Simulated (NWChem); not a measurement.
**Run report: SbH$_{2}$ (charge −1), single-point calculation**

The run: single-point calculation of SbH$_{2}$, charge −1. Method and program: revPBE0/6-311G**/def2-TZVP, RKS, core potentials def2-TZVP (NWChem 7.3.0).

The geometry is that of the parent species in another charge or spin state. The geometry comes from this level: PBE0-D4/def2-TZVP.

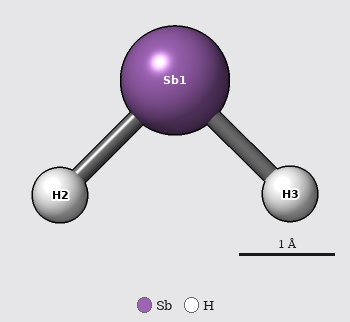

The structure (ball-and-stick view, seen at a tilt; atoms are numbered from 1 in the order of the input). Sticks mark near contacts.

Input file
```
start calc
memory stack 880 mb heap 220 mb global 1100 mb
charge -1
geometry units angstroms noautosym nocenter noautoz
  Sb       0.659800      -0.346300       0.315700
  H        0.046700       1.244200       0.163200
  H       -0.717300      -0.962700      -0.492100
end
basis spherical bse
  * library 6-311G** except Sb
  Sb library def2-TZVP
end
ecp bse
  Sb library def2-TZVP
end
dft
  xc revpbe 0.75 cpbe96 1.0 hfexch 0.25
  mult 1
  grid medium
  convergence energy 1e-07
  direct
  iterations 150
  mulliken
  noprint "final vectors analysis"
end
esp
  restrain
  recalculate
end
task dft
task esp
```

Launched with:
```bash
nwchem calc.nw > calc.out
```

What the program printed
```
Northwest Computational Chemistry Package (NWChem) 7.3.0
             --------------------------------------------------------

           Job information
           ---------------

    nwchem branch   = 7.3.0
    use scalapack   = T
    input           = calc.nw
    prefix          = calc.
    data base       = ./calc.db
    status          = startup
    nproc           =        1

           Memory information
           ------------------

    heap     =     28835834 doubles =      220.0 Mbytes
    stack    =    115343359 doubles =      880.0 Mbytes
    global   =    144179200 doubles =     1100.0 Mbytes (distinct from heap & stack)
    total    =    288358393 doubles =     2200.0 Mbytes
    verify   = yes
    hardfail = no

           Directory information
           ---------------------

  0 permanent = .
  0 scratch   = .

                                NWChem Input Module
                                -------------------

 Scaling coordinates for geometry "geometry" by  1.889725989
 (inverse scale =  0.529177249)

                             Geometry "geometry" -> ""
                             -------------------------

 Output coordinates in angstroms (scale by  1.889725989 to convert to a.u.)

  No.       Tag          Charge          X              Y              Z
 ---- ---------------- ---------- -------------- -------------- --------------
    1 Sb                  51.0000     0.65980000    -0.34630000     0.31570000
    2 H                    1.0000     0.04670000     1.24420000     0.16320000
    3 H                    1.0000    -0.71730000    -0.96270000    -0.49210000

      Atomic Mass
      -----------

      Sb               120.903800
      H                  1.007825

 Effective nuclear repulsion energy (a.u.)      31.7574290379

            Nuclear Dipole moment (a.u.)
            ----------------------------
        X                 Y               Z
 ---------------- ---------------- ----------------
    62.3216513226   -32.8430597363    29.8043803467

            XYZ format geometry
            -------------------
     3
 geometry
 Sb                    0.65980000    -0.34630000     0.31570000
 H                     0.04670000     1.24420000     0.16320000
 H                    -0.71730000    -0.96270000    -0.49210000

 ==============================================================================
                                internuclear distances
 ------------------------------------------------------------------------------
       center one      |      center two      | atomic units |  angstroms
 ------------------------------------------------------------------------------
    2 H                |   1 Sb               |     3.23405  |     1.71138
    3 H                |   1 Sb               |     3.23408  |     1.71140
 ------------------------------------------------------------------------------
                         number of included internuclear distances:          2
 ==============================================================================

 ==============================================================================
                                 internuclear angles
 ------------------------------------------------------------------------------
        center 1       |       center 2       |       center 3       |  degrees
 ------------------------------------------------------------------------------
    2 H                |   1 Sb               |   3 H                |    90.25
 ------------------------------------------------------------------------------
                            number of included internuclear angles:          1
 ==============================================================================

 Summary of "ao basis" -> "" (spherical)
 ------------------------------------------------------------------------------
       Tag                 Description            Shells   Functions and Types
 ---------------- ------------------------------  ------  ---------------------
 Sb                        def2-TZVP                16       50   6s5p3d2f
 *                          6-311G**               all atoms except Sb

                 ECP       "ecp basis" -> "" (cartesian)
                -----
  [basis functions not shown]

                                 NWChem DFT Module
                                 -----------------

                      Basis "ao basis" -> "ao basis" (spherical)
                      -----
  [basis functions not shown]

 Summary of "ao basis" -> "ao basis" (spherical)
 ------------------------------------------------------------------------------
       Tag                 Description            Shells   Functions and Types
 ---------------- ------------------------------  ------  ---------------------
 Sb                        def2-TZVP                16       50   6s5p3d2f
 H                          6-311G**                 4        6   3s1p

 Summary of "ao basis" -> "ao basis" (spherical)
 ------------------------------------------------------------------------------
       Tag                 Description            Shells   Functions and Types
 ---------------- ------------------------------  ------  ---------------------
 Sb                        def2-TZVP                16       50   6s5p3d2f
 H                          6-311G**                 4        6   3s1p

  Caching 1-el integrals

            General Information
            -------------------
          SCF calculation type: DFT
          Wavefunction type:  closed shell.
          No. of atoms     :     3
          No. of electrons :    26
           Alpha electrons :    13
            Beta electrons :    13
          Charge           :    -1
          Spin multiplicity:     1
          Use of symmetry is: off; symmetry adaption is: off
          Maximum number of iterations: 150
          This is a Direct SCF calculation.
          AO basis - number of functions:    62
                     number of shells:    24
          Convergence on energy requested:  1.00D-07
          Convergence on density requested:  1.00D-05
          Convergence on gradient requested:  5.00D-04

              XC Information
              --------------
                     Hartree-Fock (Exact) Exchange  0.250
                        RevPBE Exchange Functional  0.750
            Perdew 1991 LDA Correlation Functional  1.000 local
           PerdewBurkeErnz. Correlation Functional  1.000 non-local

             Grid Information
             ----------------
          Grid used for XC integration:  medium
          Radial quadrature: Mura-Knowles
          Angular quadrature: Lebedev.
          Tag              B.-S. Rad. Rad. Pts. Rad. Cut. Ang. Pts.
          ---              ---------- --------- --------- ---------
          Sb                  1.45      123           8.0       590
          H                   0.35       45           8.0       434
          Grid pruning is: on
          Number of quadrature shells:   213
          Spatial weights used:  Erf1

          Convergence Information
          -----------------------
          Convergence aids based upon iterative change in
          total energy or number of iterations.
          Levelshifting, if invoked, occurs when the
          HOMO/LUMO gap drops below (HL_TOL):  1.00D-02
          DIIS, if invoked, will attempt to extrapolate
          using up to (NFOCK): 10 stored Fock matrices.

                    Damping( 0%)  Levelshifting(0.5)       DIIS
                  --------------- ------------------- ---------------
          dE  on:    start            ASAP                start
          dE off:    2 iters        150 iters           150 iters

      Screening Tolerance Information
      -------------------------------
          Density screening/tol_rho:  1.00D-10
          AO Gaussian exp screening on grid/accAOfunc:  16
          CD Gaussian exp screening on grid/accCDfunc:  20
          XC Gaussian exp screening on grid/accXCfunc:  20
          Schwarz screening/accCoul:  1.00D-08

      Superposition of Atomic Density Guess
      -------------------------------------

 Sum of atomic energies:        -278.63326693

 Renormalizing density from      25.00 to     26

      Non-variational initial energy
      ------------------------------

 Total energy =    -242.264736
 1-e energy   =    -466.990684
 2-e energy   =     210.284194
 HOMO         =       0.152935
 LUMO         =       0.295233

   Time after variat. SCF:      0.2

     ---------------------------------------------
      Total Density - Mulliken Population Analysis
     ---------------------------------------------

    Atom       Charge   Shell Charges
 -----------   ------   -------------------------------------------------------
    1 Sb  23    23.54   0.15 -0.63  1.47  0.99  0.68  1.09 -0.45  6.35  0.67  0.87  2.31  8.63  1.32  0.07  0.00  0.00
    2 H    1     1.23   0.21  0.55  0.47  0.01
    3 H    1     1.23   0.21  0.55  0.47  0.01
   Time prior to 1st pass:      0.2

 Grid_pts file          = ./calc.gridpts.0
 Record size in doubles =  12289        No. of grid_pts per rec  =   3070
 Max. records in memory =     46        Max. recs in file   = *********

           Memory utilization after 1st SCF pass:
           Heap Space remaining (MW):        0.00                  12
          Stack Space remaining (MW):      115.34           115342892

   convergence    iter        energy       DeltaE   RMS-Dens  Diis-err    time
 ---------------- ----- ----------------- --------- --------- ---------  ------
 d= 0,ls=0.0,diis     1   -241.2791095254 -2.56D+02  5.02D-02  2.53D+00     0.7
 d= 0,ls=0.0,diis     2   -241.3134679069 -3.44D-02  2.44D-02  2.06D+00     1.0
 d= 0,ls=0.0,diis     3   -241.5057860446 -1.92D-01  1.68D-03  4.97D-03     1.4
 d= 0,ls=0.0,diis     4   -241.5064187267 -6.33D-04  5.91D-04  2.97D-03     1.8
 d= 0,ls=0.0,diis     5   -241.5067888179 -3.70D-04  9.64D-05  2.30D-05     2.3
  Resetting Diis
 d= 0,ls=0.0,diis     6   -241.5067924883 -3.67D-06  2.02D-05  4.26D-07     2.7
 d= 0,ls=0.0,diis     7   -241.5067925835 -9.52D-08  7.84D-06  2.45D-08     3.1

         Total DFT energy =     -241.506792583522
      One electron energy =     -456.045170284322
           Coulomb energy =      220.414103871683
    Exchange-Corr. energy =      -20.317480119627
 Nuclear repulsion energy =       14.441753948744

 Numeric. integr. density =       25.999996446871

     Total iterative time =      2.8s

     ---------------------------------------------
      Total Density - Mulliken Population Analysis
     ---------------------------------------------

    Atom       Charge   Shell Charges
 -----------   ------   -------------------------------------------------------
    1 Sb  23    23.75   0.16 -0.67  1.61  0.91  1.02  0.81 -0.47  6.44  1.04  1.46  1.38  8.96  1.02  0.08  0.00  0.01
    2 H    1     1.12   0.23  0.55  0.33  0.01
    3 H    1     1.12   0.23  0.55  0.33  0.01

     -------------------------------------------
      Total Density - Lowdin Population Analysis
     -------------------------------------------

    Atom       Charge   Shell Charges
 -----------   ------   -------------------------------------------------------
    1 Sb  23    23.81   0.00  0.01  0.90  1.04  0.84  0.79  0.07  5.50  1.30  1.72  1.48  8.37  1.57  0.19  0.00  0.03
    2 H    1     1.10   0.23  0.47  0.36  0.04
    3 H    1     1.10   0.23  0.47  0.36  0.04

 center of mass
 --------------
 x =   1.21600506 y =  -0.63931941 z =   0.58170761

 moments of inertia (a.u.)
 ------------------
          12.848801722512           0.397315910865          -4.283716117491
           0.397315910865          10.466118168813          -0.946705745910
          -4.283716117491          -0.946705745910          18.504945862576

     Multipole analysis of the density
     ---------------------------------

     L   x y z        total         alpha         beta         nuclear
     -   - - -        -----         -----         ----         -------
     0   0 0 0     -1.000000    -13.000000    -13.000000     25.000000

     1   1 0 0     -0.943398    -14.176748    -14.176748     27.410098
     1   0 1 0      0.505905      7.512713      7.512713    -14.519521
     1   0 0 1     -0.450169     -6.775064     -6.775064     13.099958

     2   2 0 0    -28.033171    -32.817220    -32.817220     37.601268
     2   1 1 0      0.695401      8.394366      8.394366    -16.093330
     2   1 0 1      1.269992     -8.563135     -8.563135     18.396261
     2   0 2 0    -25.588006    -22.137817    -22.137817     18.687629
     2   0 1 1      0.891608      3.727113      3.727113     -6.562619
     2   0 0 2    -29.473667    -19.309806    -19.309806      9.145945

 Task  times  cpu:        3.1s     wall:        3.1s

                                NWChem Input Module
                                -------------------

                     NWChem Electrostatic Potential Fit Module
                     -----------------------------------------

 Atom parameters

 Number of atoms is                                    3
 Number of basis functions is                         62

 Grid parameters

 Maximum number of grid points is                   1345
 Number of grid points is                           1344
 Grid range                                     0.300000 nm
 Grid spacing                                   0.050000 nm
 Probe radius                                   0.070000 nm
 Atom radius factor                             1.000000

 Restraint parameters

 Hyperbolic restraint to zero charge
    with scaling                 0.001000
         tightness               0.100000
         maximum iterations     25
         tolerance               0.000100

 Atomic radii

    1    0.100000
   23    0.192000
 FASTESP  F
  using M.O. file = ./calc.movecs

    Atom              Coordinates                           Charge

                                                  ESP         RESP        RESP2
                                                                         constr

    1 Sb    0.065980   -0.034630    0.031570   -0.909945   -0.909755   -0.909755
    2 H     0.004670    0.124420    0.016320   -0.048483   -0.048577   -0.048577
    3 H    -0.071730   -0.096270   -0.049210   -0.041572   -0.041669   -0.041669
                                            ------------------------------------
                                               -1.000000   -1.000000   -1.000000

 Dipole moment                                  0.000000    0.000000    0.000000

 Quadrupole moment Qxx                         -0.059378   -0.059549   -0.059549
                   Qyy                         -0.555332   -0.556357   -0.556357
                   Qzz                          0.614710    0.615906    0.615906

 RMS deviation kJ/mol                           1.533299    1.533299    1.533299

 RRMS %                                        12.656131   12.656132   12.656132

 Task  times  cpu:        0.3s     wall:        0.3s
 Total times  cpu:        3.4s     wall:        3.4s
```

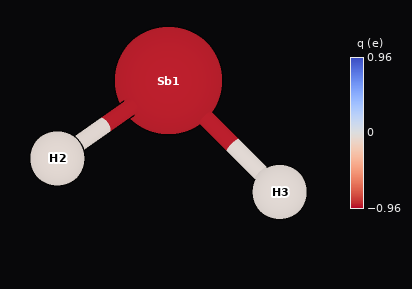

ESP-fitted charges, as the colour of each atom (ball-and-stick view, seen at a tilt; atoms are numbered from 1 in the order of the input). By element: Sb −0.91 and H −0.05 to −0.04 e.

Summary

| quantity | value |
| --- | --- |
| outcome | converged |
| total energy | −241.506793 hartree |
| basis functions | 62 |
| hardware | 1 thread of Intel Xeon (Granite Rapids), 64 GiB of memory available, shared host |
| wall time | 4.2 s |
| peak memory | 0.11 GiB |
